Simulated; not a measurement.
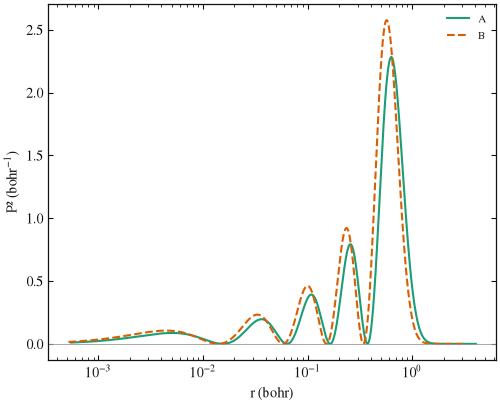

Two nuclei with the same 77 electrons, [Xe] 4f14 5d9 (5d3/2: 4, 5d5/2: 5), were computed: Bk²⁰⁺; U¹⁵⁺. Method: Dirac Kohn-Sham, BLYP, spin-unpolarised, spherical densities, point nucleus; computed with the in-house radial solver.

The plot shows P² of the 5s orbital in both runs (large components where relativistic).

Which curve belongs to which run?

Answer. A is U¹⁵⁺ (⟨r⟩ = 0.659 bohr, eigenvalue −558.7 eV); B is Bk²⁰⁺ (⟨r⟩ = 0.589 bohr, eigenvalue −796.9 eV). The larger nuclear charge pulls the orbital in.

Run times: two timed runs behind this took 0.18 s of wall time each, on one thread (processor not recorded).
